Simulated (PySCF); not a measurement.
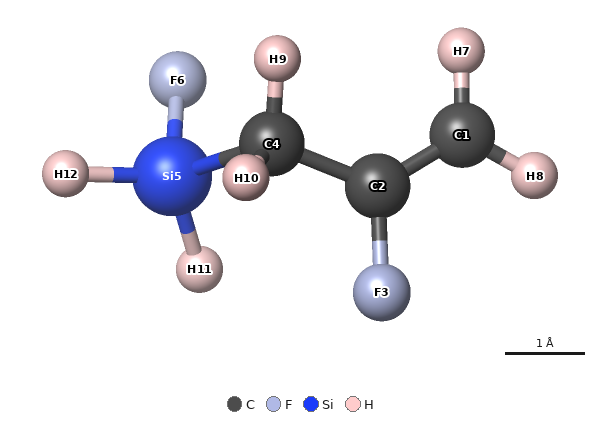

Fig. 1: The input geometry (ball-and-stick view, seen at a tilt; atoms are numbered from 1 in the order of the input).

Run report: C₃H₆F₂Si, NMR shielding calculation

System: C₃H₆F₂Si.
Method: GIAO PBE0/pcSseg-1 NMR shielding, non-relativistic, gas phase (PySCF 2.14.0).

The geometry comes from this level: GFN2-xTB, dihedral held. It belongs to a series of runs on one base structure; here: dihedral 1-3-4-5 = 270 deg. Figures and captions count atoms from 1; the log counts them from 0 in places.

The input
```
{"job": {"kind": "nmr", "xc": "PBE0", "basis": "pcSseg-1", "pop": false}, "charge": 0, "multiplicity": 1}
C      2.062578     0.146007    -0.206572
C      0.960564    -0.532565     0.050000
F      0.848008    -1.807232    -0.410129
C     -0.255165    -0.084990     0.776058
Si    -1.721293     0.215611    -0.416191
F     -1.611777     1.761810    -0.857547
H      2.176815     1.155708     0.137789
H      2.871609    -0.289804    -0.763811
H     -0.027849     0.826143     1.327087
H     -0.527641    -0.857859     1.496733
H     -1.624984    -0.548418    -1.645302
H     -2.989545     0.114849     0.289087
```

The first line tells a small driver script what to run in PySCF; the rest is the geometry in Å.

Hardware: 1 CPU thread, shared host.

Command:
```bash
OMP_NUM_THREADS=1 python <driver script> task.json out
```

What the program printed
```
coarse grid: 10776 points
cycle   1  E = -606.5040538480  dE =  5.561e-01  |g| = 7.240e-01  |ddm| = 3.036e+00
cycle   2  E = -606.4126862138  dE =  9.137e-02  |g| = 1.058e+00  |ddm| = 1.245e+00
cycle   3  E = -606.5956526470  dE = -1.830e-01  |g| = 9.799e-02  |ddm| = 7.729e-01
cycle   4  E = -606.5976093422  dE = -1.957e-03  |g| = 3.404e-02  |ddm| = 1.085e-01
cycle   5  E = -606.5978467274  dE = -2.374e-04  |g| = 1.112e-02  |ddm| = 3.071e-02
cycle   6  E = -606.5978706785  dE = -2.395e-05  |g| = 3.513e-03  |ddm| = 1.048e-02
cycle   7  E = -606.5978736422  dE = -2.964e-06  |g| = 5.348e-04  |ddm| = 3.032e-03
final grid: 100992 points
cycle   8  E = -606.6443602316  dE = -2.611e-05  |g| = 6.539e-03  |ddm| = 1.742e-02
cycle   9  E = -606.6443540859  dE =  6.146e-06  |g| = 8.839e-03  |ddm| = 1.126e-02
cycle  10  E = -606.6443699956  dE = -1.591e-05  |g| = 9.913e-04  |ddm| = 6.396e-03
cycle  11  E = -606.6443701530  dE = -1.574e-07  |g| = 1.524e-04  |ddm| = 7.860e-04
cycle  12  E = -606.6443701567  dE = -3.774e-09  |g| = 3.930e-05  |ddm| = 1.251e-04
cycle  13  E = -606.6443701570  dE = -2.799e-10  |g| = 1.423e-05  |ddm| = 3.956e-05
```

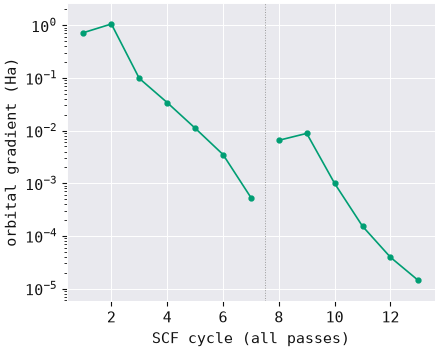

Fig. 2: Convergence of the self-consistent field: orbital gradient against the SCF cycle. The dotted line marks the change from a coarse to the final integration grid. The first 7 cycles use a coarse grid, the final grid takes over at cycle 8, and the field converges after 13 cycles in all.

```
converged SCF energy = -606.6443701570

GIAO shielding tensors (ppm)
atom      isotropic    diamagn.    paramagn.     s11        s22        s33       span
  0 C       91.697     257.437    -165.740     -6.116    123.982    157.225    163.340
  1 C       12.928     252.406    -239.477    -94.851     63.637     70.000    164.851
  2 F      255.437     476.801    -221.364    155.577    285.179    325.554    169.977
  3 C      160.404     255.044     -94.640    148.578    157.621    175.014     26.435
  4 Si     342.348     877.133    -534.786    298.984    328.790    399.268    100.283
  5 F      394.568     469.214     -74.647    364.400    385.989    433.313     68.913
  6 H       27.199      32.066      -4.866     24.951     25.640     31.007      6.056
  7 H       26.916      29.678      -2.762     23.902     25.232     31.616      7.714
  8 H       29.557      31.935      -2.379     26.202     28.635     33.833      7.631
  9 H       29.894      30.505      -0.611     25.905     28.506     35.270      9.365
 10 H       26.496      28.777      -2.281     23.065     25.744     30.680      7.615
 11 H       26.489      28.154      -1.665     22.912     25.069     31.487      8.575
```

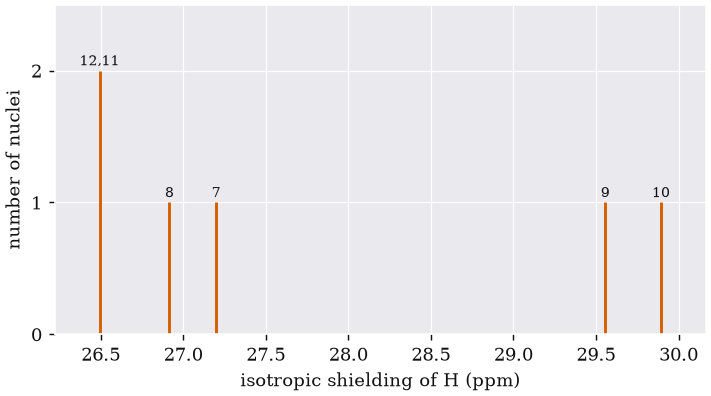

Fig. 3: Isotropic shieldings of the hydrogen nuclei in this fixed geometry, labelled by atom number; shielding grows to the right, so chemical shift grows to the left. The least shielded is H12 (26.5 ppm), the most shielded H10 (29.9 ppm).

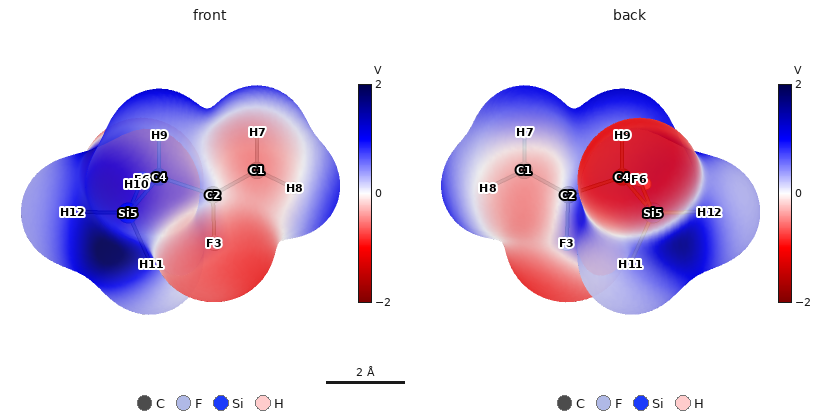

Fig. 4: The molecular electrostatic potential painted on the density surface at 0.002 e/bohr³, seen at a tilt and from behind; the colour scale runs from red (negative) to blue (positive). Its dipole moment is 1.35 D.

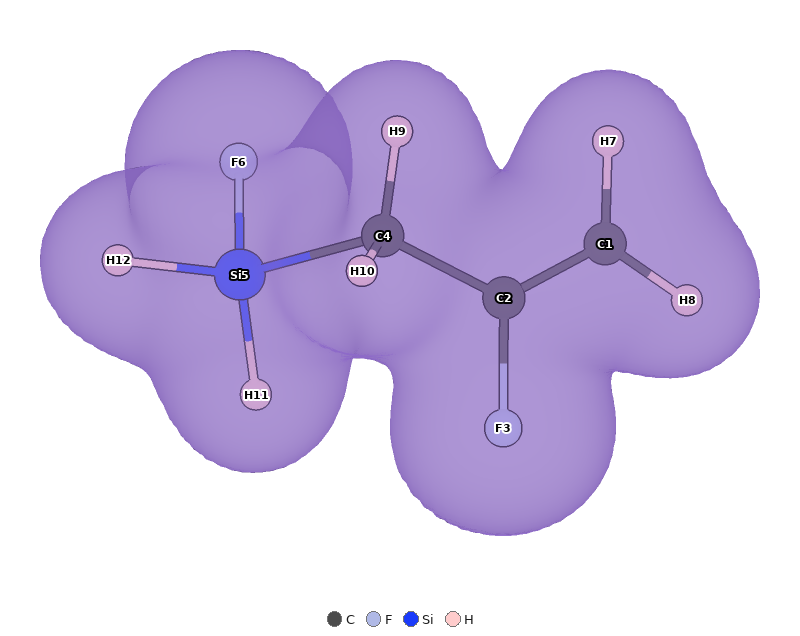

Fig. 5: Isosurface of the total electron density at 0.1 e/Å³ (purple), seen at a tilt. At this value the surface is in one piece. On the grid the lowest density along these lines, outside the cores, is 2.4 e/Å³ (C–C, 1.32 Å), 1.7 e/Å³ (C–F, 1.36 Å), 0.9 e/Å³ (Si–F, 1.61 Å) and 0.77 e/Å³ (C–Si, 1.91 Å).

Summary

| quantity | value |
| --- | --- |
| outcome | converged |
| total energy | −606.644370 hartree |
| HOMO | −7.34 eV |
| LUMO | 0.19 eV |
| dipole moment | 1.35 D |
| isotropic shielding, C | 12.9 to 160.4 ppm |
| isotropic shielding, F | 255.4 to 394.6 ppm |
| isotropic shielding, Si | 342.3 ppm |
| isotropic shielding, H | 26.5 to 29.9 ppm |
| wall time | 27 s |
| peak memory | 0.68 GiB |

Hardware: one thread of Arm Neoverse N1. The machine was shared with other jobs.
